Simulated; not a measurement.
# Single-point calculation of In$_{2}$SbAs

The run: single-point calculation of In$_{2}$SbAs (P-4m2, 4 atoms in the cell). Method and program: DFT, PBE, plane waves, PAW.

The structure was built on a prototype by a generator; it need not be a known phase. The geometry comes from this level: r2SCAN. Figures and captions count atoms from 1; the log counts them from 0 in places.

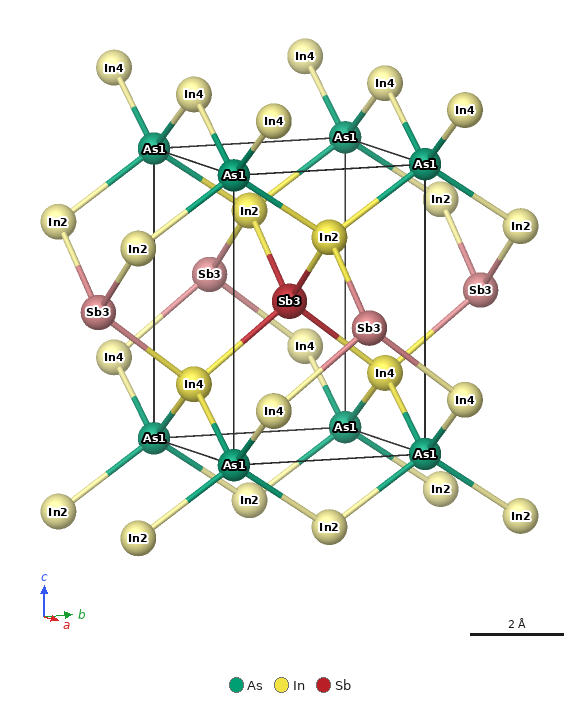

*The structure (ball-and-stick view of the cell of the calculation, seen slightly off an axis; neighbours outside the cell are drawn fainter; atoms are numbered from 1 in the order of the input).*

## The input
```yaml
crystal:
  lattice:
    - [4.4824182406, 0.0, 0.0]
    - [0.0, 4.4824182406, 0.0]
    - [0.0, 0.0, 6.3331213927]
  atoms:
    - { symbol: As, position: [0.0, 0.0, 0.0] }
    - { symbol: In, position: [0.0, 0.5, 0.7668656609] }
    - { symbol: Sb, position: [0.5, 0.5, 0.5] }
    - { symbol: In, position: [0.5, 0.0, 0.2331343391] }
kpoints:
  mp_grid: { grid: [4, 4, 4] }
hamiltonian:
  xc: pbe
scf:
  occupations: { method: fermi_dirac, width: 0.02 }
  n_extra_bands: 5000
output:
  forces: true
  stress: true
  eigenvalues: true
```

Machine: 4 threads of Arm Neoverse V2, 24 GiB of memory available, shared host.

Command:
```bash
dft run input.yaml --threads 4 --pin off --max-ram 3686MiB --backend cpu --events-out ev --progress --plain --runs-dir out
```

## The program's output
```
Error: inconsistent input (scf.n_extra_bands, basis.ecutwfc, kpoints): n_bands = 5028 exceeds the smallest per-k basis n_pw = 2448 (k-point 8, counted from 0 among those solved) — raise basis.ecutwfc or lower scf.n_extra_bands
```

## What the run reported

```csv
quantity,value
outcome,refused by the program
space group (tolerance 0.01 Å),P-4m2 (115)
```

## Diagnosis

Some settings of this run were drawn to be unusual or wrong. The program refused the input: “inconsistent input (scf.n_extra_bands, basis.ecutwfc, kpoints): n_bands = 5028 exceeds the smallest per-k basis n_pw = 2448 (k-point 8, counted from 0 among those solved) — raise basis.ecutwfc or lower scf.n_extra_bands”

Time and hardware: the run behind this (4 atoms in its input) lasted 0.04 s of wall time on 4 threads of Arm Neoverse V2. The machine was shared, so the time is rough. The program was a development build.
